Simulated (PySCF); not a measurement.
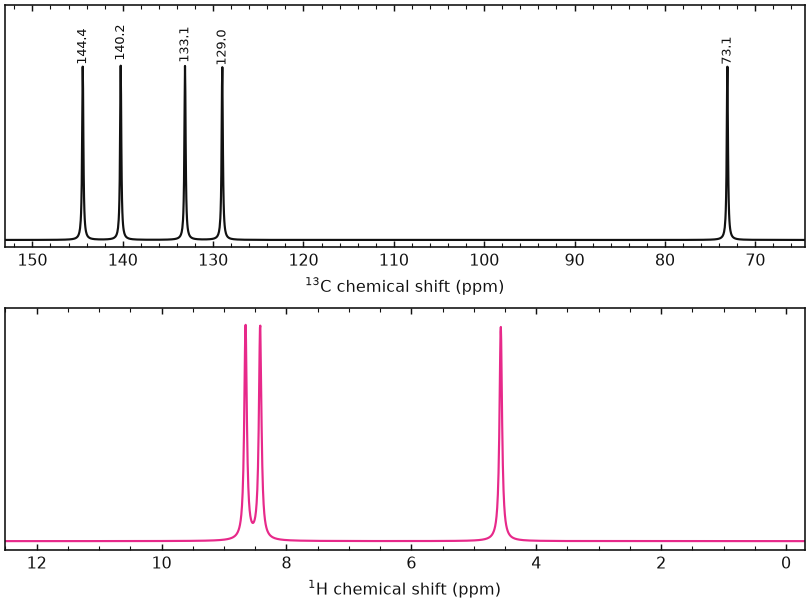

GIAO shifts, PBE0/pcSseg-1 (IEF-PCM chloroform) in PySCF 2.14.0, at a PBE0-D3(BJ)/def2-SVP geometry (no frequency check), against TMS for ¹³C and TMS for ¹H computed at the same level. fully decoupled, line heights follow the number of nuclei, widths are arbitrary (no quadrupolar broadening); values of one conformer, averaged over methyl-type rotors and exact or near symmetry.

Which structure fits the spectrum?
A. C₅H₃F₃, SMILES FC(F)(F)C=C1C=C1
B. C₇H₆, SMILES C=CC#CC#CC
C. C₁₀H₁₀, SMILES CC#C[C@@H]1CC12C=CC=C2
D. C₂H₉NSi, SMILES CN(C)[SiH3]

Answer. Option A. Its ¹³C signals: 144.4 (1 C), 140.2 (1 C), 133.1 (1 C), 129.0 (1 C), 73.1 (1 C) ppm. Its ¹H signals: 8.65 (1 H), 8.42 (1 H), 4.57 (1 H) ppm.

Cost: 4 timed runs behind this (PBE0/pcSseg-1 NMR shielding; inputs of 11 to 20 atoms) took 10 to 70 s of wall time each, on one thread of various Arm Neoverse and Intel Xeon processors (where recorded). Some hosts were shared, so the times are rough.
